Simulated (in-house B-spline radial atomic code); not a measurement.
System: the Np⁸⁺ ion, configuration [Xe] 4f14 5d10 5f1 6s2 6p4 (high spin). Method: scalar-relativistic (spin-free one-electron X2C) exchange-only LDA (Slater), spin-polarised, spherical fractional occupations, Fermi nucleus, basis-set limit; computed with an in-house B-spline radial code. Radial functions and radii carry no picture-change correction.

```
Z = 93
electrons = 85.0
configuration = [Xe] 4f14 5d10 5f1 6s2 6p4
hamiltonian = x2c
method = lda,
spin_polarised = True
nucleus = fermi
rms_radius = 5.743554869145866
mass_number = 237
atomic_mass = 237.04817164
speed_of_light = 137.035999084
```

Wanted: the number of electrons inside radius r (solid) and the radial density 4πr²ρ (dashed).

The count levels off at 85 electrons. Half of them lie within 0.308 bohr, 90 % within 1.05 bohr and 99 % within 1.99 bohr. The radial density has minima at 0.017, 0.073 and 0.21 bohr, where the count stands at 2.0, 10.9 and 30.3; these part the shells that the density resolves.

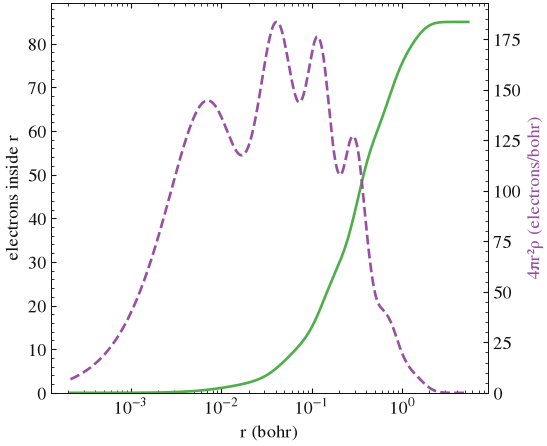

The run behind this needed 0.38 s on one thread (processor not recorded).
